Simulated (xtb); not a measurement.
# C6H6O4Ru (SMILES [CH3][Ru]([CH3])(<-[C-]#[O+])(<-[C-]#[O+])(<-[C-]#[O+])<-[C-]#[O+]): GFN1-xTB

We compute a single-point energy of C6H6O4Ru. 

Program for the calculation: xtb 6.7.1.

3 further runs of the same task are left out: 3 set aside as unsound or not needed.

### Step 1. Starting point

C6H6O4Ru: 17 atoms, total charge 0, spin state singlet. SMILES: `[CH3][Ru]([CH3])(<-[C-]#[O+])(<-[C-]#[O+])(<-[C-]#[O+])<-[C-]#[O+]`. Geometry: a GFN2-xTB relaxation, a rough one for these elements and not checked as a minimum.

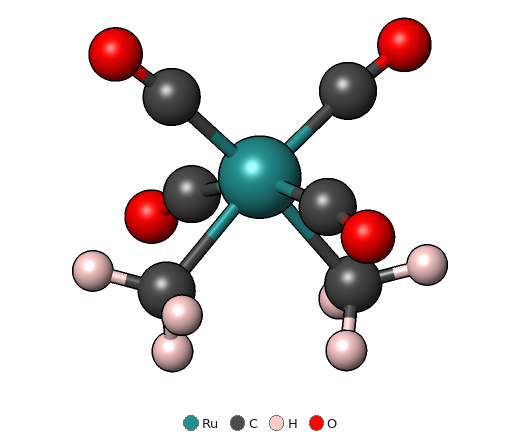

The structure, seen from a chosen angle (ruthenium teal, carbon dark grey, hydrogen pink, oxygen red).

### Step 2. The energy at GFN1-xTB

File xcontrol:

```
$scc
   broydamp=0.02
$end
```

File struc.tmol:

```
$coord
     -0.825356782192      0.008106925075     -0.830440145467  ru
     -0.780986012785     -0.053422557543      3.330755678220  c
     -2.381678526650     -1.071380226357      4.154260528810  h
     -0.820878131276      1.835831135551      4.168244502132  h
      0.922583191304     -0.966972857971      4.057204195049  h
     -0.420804213432     -0.034525296297     -4.399622568831  c
      0.015911493969     -0.070883626935     -6.506610506005  o
      3.335385507226      0.027873460338     -0.746422921966  c
      4.183022160427      1.095682104319     -2.301818700623  h
      4.156206946718     -1.866539185077     -0.848033495687  h
      4.053311359232      0.872864496965      0.995696695065  h
     -4.399660363354      0.081919627503     -0.480084921961  c
     -6.515813472232      0.135266596001     -0.091972970486  o
     -0.287710802474      3.499168070447     -0.437150344410  c
      0.282665233722      5.524368660947      0.018216959841  o
     -0.472771681859     -3.491495782381     -0.319987324683  c
     -0.043388111821     -5.525861544586      0.237784238262  o
$end
```

Launch:

```sh
xtb struc.tmol --chrg 0 -u 0 --gfn1 --sp --input xcontrol > out.txt
```

Output:

```text
* xtb version 6.7.1
   ID    Z sym.   atoms
    1   44 ru     1
    2    6 c      2, 6, 8, 12, 14, 16
    3    1 h      3-5, 9-11
    4    8 o      7, 13, 15, 17

           -------------------------------------------------
          |                Calculation Setup                |
           -------------------------------------------------

          program call               : xtb struc.tmol --chrg 0 -u 0 --gfn1 --sp --input xcontrol
          coordinate file            : struc.tmol
          omp threads                :                     1

########################################################################
[WARNING] Please study the warnings concerning your input carefully
-1- prog_main_parseArguments: The use of '--gfn1' is discouraged, please use '--gfn 1' next time
########################################################################

           -------------------------------------------------
          |                 G F N 1 - x T B                 |
           -------------------------------------------------

      * Hamiltonian:
        H0-scaling (s, p, d)           1.850000    2.250000    2.000000
        zeta-weighting                 0.000000
      * Dispersion:
        s8                             2.400000
        a1                             0.630000
        a2                             5.000000
        s9                             0.000000
      * Repulsion:
        kExp                           1.500000
        rExp                           1.000000
      * Coulomb:
        alpha                          2.000000
        third order                    atomic
        anisotropic                    false
      * Halogen bond correction:
        rad-scale                      1.300000
        damping                        0.440000

          ...................................................
          :                      SETUP                      :
          :.................................................:
          :  # basis functions                  62          :
          :  # atomic orbitals                  61          :
          :  # shells                           35          :
          :  # electrons                        62          :
          :  # halogen bonds                     0          :
          :  max. iterations                   250          :
          :  Hamiltonian                  GFN1-xTB          :
          :  restarted?                      false          :
          :  GBSA solvation                  false          :
          :  PC potential                    false          :
          :  electronic temp.          300.0000000     K    :
          :  accuracy                    1.0000000          :
          :  -> integral cutoff          0.2500000E+02      :
          :  -> integral neglect         0.1000000E-07      :
          :  -> SCF convergence          0.1000000E-05 Eh   :
          :  -> wf. convergence          0.2000000E-04 e    :
          :  Broyden damping             0.0200000          :
          :  net charge                          0          :
          :  unpaired electrons                  0          :
          ...................................................

 iter      E             dE          RMSdq      gap      omega  full diag
   1    -37.6244780 -0.376245E+02  0.117E+01    5.25       0.0  T
   2    -37.6939447 -0.694667E-01  0.113E+01    5.24       1.0  T
   3    -37.6928490  0.109563E-02  0.843E+00    1.68       1.0  T
   4    -34.0100862  0.368276E+01  0.186E+01    0.27       1.0  T
   5    -34.0198241 -0.973782E-02  0.186E+01    0.27       1.0  T
   6    -38.0376924 -0.401787E+01  0.341E+00    1.05       1.0  T
   7    -38.1467700 -0.109078E+00  0.259E+00    1.30       1.0  T
   8    -38.2510311 -0.104261E+00  0.202E+00    1.82       1.0  T
   9    -38.3656342 -0.114603E+00  0.691E-01    3.00       1.0  T
  10    -38.3658610 -0.226763E-03  0.685E-01    3.00       1.0  T
  11    -38.3787268 -0.128658E-01  0.340E-01    3.45       1.0  T
  12    -38.3790429 -0.316111E-03  0.313E-01    3.49       1.0  T
  13    -38.3795644 -0.521538E-03  0.164E-01    3.52       1.0  T
  14    -38.3796177 -0.532373E-04  0.151E-01    3.53       1.0  T
  15    -38.3796802 -0.624849E-04  0.126E-01    3.53       1.0  T
  16    -38.3797196 -0.394809E-04  0.101E-01    3.53       1.0  T
  17    -38.3797458 -0.261787E-04  0.812E-02    3.53       1.0  T
  18    -38.3797760 -0.301792E-04  0.498E-02    3.52       1.0  T
  19    -38.3797778 -0.175129E-05  0.467E-02    3.53       1.0  T
  20    -38.3797833 -0.549392E-05  0.317E-02    3.53       1.0  T
  21    -38.3797836 -0.382866E-06  0.311E-02    3.53       1.0  T
  22    -38.3797918 -0.815988E-05  0.186E-02    3.52       1.3  T
  23    -38.3797932 -0.141192E-05  0.156E-02    3.52       1.6  T
  24    -38.3797937 -0.489124E-06  0.145E-02    3.52       1.7  T
  25    -38.3797959 -0.224968E-05  0.768E-03    3.52       3.2  T
  26    -38.3797962 -0.286232E-06  0.615E-03    3.52       3.9  T
  27    -38.3797965 -0.303054E-06  0.338E-03    3.52       7.2  T
  28    -38.3797967 -0.125230E-06  0.247E-04    3.52      98.3  T
  29    -38.3797967 -0.218265E-09  0.215E-04    3.52     112.8  T
  30    -38.3797967 -0.876902E-09  0.308E-05    3.52     787.3  T
  31    -38.3797967 -0.893152E-11  0.217E-05    3.52    1115.2  T

   *** convergence criteria satisfied after 31 iterations ***

         #    Occupation            Energy/Eh            Energy/eV
      -------------------------------------------------------------
         1        2.0000           -0.8841789             -24.0597
       ...           ...                  ...                  ...
        25        2.0000           -0.5168637             -14.0646
        26        2.0000           -0.5152178             -14.0198
        27        2.0000           -0.4715831             -12.8324
        28        2.0000           -0.4712445             -12.8232
        29        2.0000           -0.4653859             -12.6638
        30        2.0000           -0.4639037             -12.6235
        31        2.0000           -0.4560236             -12.4090 (HOMO)
        32                         -0.3267605              -8.8916 (LUMO)
        33                         -0.3228175              -8.7843
        34                         -0.3220768              -8.7642
        35                         -0.3197702              -8.7014
        36                         -0.3141115              -8.5474
       ...                                ...                  ...
        61                          1.4029263              38.1756
      -------------------------------------------------------------
                  HL-Gap            0.1292630 Eh            3.5174 eV
             Fermi-level           -0.3913920 Eh          -10.6503 eV

 SCC (total)                   0 d,  0 h,  0 min,  0.232 sec
 SCC setup                      ...        0 min,  0.000 sec (  0.114%)
 Dispersion                     ...        0 min,  0.000 sec (  0.072%)
 classical contributions        ...        0 min,  0.000 sec (  0.023%)
 integral evaluation            ...        0 min,  0.071 sec ( 30.468%)
 iterations                     ...        0 min,  0.129 sec ( 55.608%)
 molecular gradient             ...        0 min,  0.031 sec ( 13.478%)
 printout                       ...        0 min,  0.001 sec (  0.221%)

         :::::::::::::::::::::::::::::::::::::::::::::::::::::
         ::                     SUMMARY                     ::
         :::::::::::::::::::::::::::::::::::::::::::::::::::::
         :: total energy             -37.936559752507 Eh    ::
         :: gradient norm              0.059311902880 Eh/a0 ::
         :: HOMO-LUMO gap              3.517425685784 eV    ::
         ::.................................................::
         :: SCC energy               -38.379796661983 Eh    ::
         :: -> electrostatic           0.100056767169 Eh    ::
         :: repulsion energy           0.453192263501 Eh    ::
         :: dispersion energy         -0.009955354025 Eh    ::
         :: halogen bond corr.         0.000000000000 Eh    ::
         :: add. restraining           0.000000000000 Eh    ::
         :: total charge              -0.000000000000 e     ::
         :::::::::::::::::::::::::::::::::::::::::::::::::::::

           -------------------------------------------------
          |                Property Printout                |
           -------------------------------------------------

    * Orbital Energies and Occupations

         #    Occupation            Energy/Eh            Energy/eV
      -------------------------------------------------------------
         1        2.0000           -0.8841789             -24.0597
       ...           ...                  ...                  ...
        19        2.0000           -0.5975373             -16.2598
        20        2.0000           -0.5645728             -15.3628
        21        2.0000           -0.5633295             -15.3290
        22        2.0000           -0.5619274             -15.2908
        23        2.0000           -0.5316170             -14.4660
        24        2.0000           -0.5234665             -14.2442
        25        2.0000           -0.5168637             -14.0646
        26        2.0000           -0.5152178             -14.0198
        27        2.0000           -0.4715831             -12.8324
        28        2.0000           -0.4712445             -12.8232
        29        2.0000           -0.4653859             -12.6638
        30        2.0000           -0.4639037             -12.6235
        31        2.0000           -0.4560236             -12.4090 (HOMO)
        32                         -0.3267605              -8.8916 (LUMO)
        33                         -0.3228175              -8.7843
        34                         -0.3220768              -8.7642
        35                         -0.3197702              -8.7014
        36                         -0.3141115              -8.5474
        37                         -0.2932427              -7.9795
        38                         -0.2763168              -7.5190
        39                         -0.2710054              -7.3744
        40                         -0.2404497              -6.5430
        41                         -0.2064177              -5.6169
        42                         -0.1327632              -3.6127
       ...                                ...                  ...
        61                          1.4029263              38.1756
      -------------------------------------------------------------
                  HL-Gap            0.1292630 Eh            3.5174 eV
             Fermi-level           -0.3913920 Eh          -10.6503 eV

  Mulliken/CM5 charges         n(s)   n(p)   n(d)
     1ru   -0.36072  0.04060   0.501  1.120  6.739
     2c    -0.17700 -0.35481   1.021  3.156  0.000
     3h     0.04097  0.09120   0.959  0.000  0.000
     4h     0.04493  0.09539   0.955  0.000  0.000
     5h     0.04953  0.09964   0.950  0.000  0.000
     6c     0.39221  0.35998   1.277  2.331  0.000
     7o    -0.29092 -0.34179   1.722  4.569  0.000
     8c    -0.17699 -0.35477   1.021  3.156  0.000
     9h     0.04107  0.09133   0.959  0.000  0.000
    10h     0.04480  0.09524   0.955  0.000  0.000
    11h     0.04963  0.09970   0.950  0.000  0.000
    12c     0.39213  0.35991   1.277  2.331  0.000
    13o    -0.29094 -0.34176   1.722  4.569  0.000
    14c     0.41262  0.37488   1.266  2.322  0.000
    15o    -0.29197 -0.34483   1.722  4.570  0.000
    16c     0.41263  0.37491   1.266  2.322  0.000
    17o    -0.29197 -0.34483   1.722  4.570  0.000

Wiberg/Mayer (AO) data.
largest (>0.10) Wiberg bond orders for each atom

 ---------------------------------------------------------------------------
     #   Z sym  total        # sym  WBO       # sym  WBO       # sym  WBO
 ---------------------------------------------------------------------------
     1  44 ru   6.448 --    12 c    1.066     6 c    1.065    14 c    1.050
                            16 c    1.050     2 c    0.776     8 c    0.776
                            13 o    0.152     7 o    0.152    15 o    0.132
                            17 o    0.132
     2   6 c    3.985 --     3 h    0.975     4 h    0.972     5 h    0.971
                             1 ru   0.776
     3   1 h    0.998 --     2 c    0.975
     4   1 h    0.998 --     2 c    0.972
     5   1 h    0.998 --     2 c    0.971
     6   6 c    3.447 --     7 o    2.182     1 ru   1.065
     7   8 o    2.406 --     6 c    2.182     1 ru   0.152
     8   6 c    3.985 --     9 h    0.974    10 h    0.972    11 h    0.971
                             1 ru   0.776
     9   1 h    0.998 --     8 c    0.974
    10   1 h    0.998 --     8 c    0.972
    11   1 h    0.998 --     8 c    0.971
    12   6 c    3.447 --    13 o    2.182     1 ru   1.066
    13   8 o    2.406 --    12 c    2.182     1 ru   0.152
    14   6 c    3.458 --    15 o    2.181     1 ru   1.050
    15   8 o    2.403 --    14 c    2.181     1 ru   0.132
    16   6 c    3.458 --    17 o    2.181     1 ru   1.050
    17   8 o    2.403 --    16 c    2.181     1 ru   0.132
 ---------------------------------------------------------------------------

Topologies differ in total number of bonds
Writing topology from bond orders to xtbtopo.mol

 dipole moment from electron density (au)
     X       Y       Z
  -0.1027   0.0008  -0.1021  total (Debye):    0.368

           -------------------------------------------------
          | TOTAL ENERGY              -37.936559752507 Eh   |
          | GRADIENT NORM               0.059311902880 Eh/α |
          | HOMO-LUMO GAP               3.517425685784 eV   |
           -------------------------------------------------

------------------------------------------------------------------------
------------------------------------------------------------------------
 total:
 * wall-time:     0 d,  0 h,  0 min,  0.279 sec
 *  cpu-time:     0 d,  0 h,  0 min,  0.115 sec
 * ratio c/w:     0.412 speedup
 SCF:
 * wall-time:     0 d,  0 h,  0 min,  0.232 sec
 *  cpu-time:     0 d,  0 h,  0 min,  0.091 sec
 * ratio c/w:     0.393 speedup
```

Standard error:

```text
normal termination of xtb
```

Run time: 0.43 s. Hardware: 1 thread of Intel Xeon at 2.50GHz (Skylake/Cascade Lake), shared host.

### Step 3. Results

At GFN1-xTB:

| quantity | value |
| --- | --- |
| total energy | -37.93656 Eh |
| dipole moment | 0.37 D |
| HOMO energy | -12.41 eV |
| LUMO energy | -8.89 eV |
| HOMO–LUMO gap | 3.52 eV |
| dispersion energy | -26.14 kJ/mol |

Mulliken charges run from -0.36 on Ru1 to +0.41 on C16.
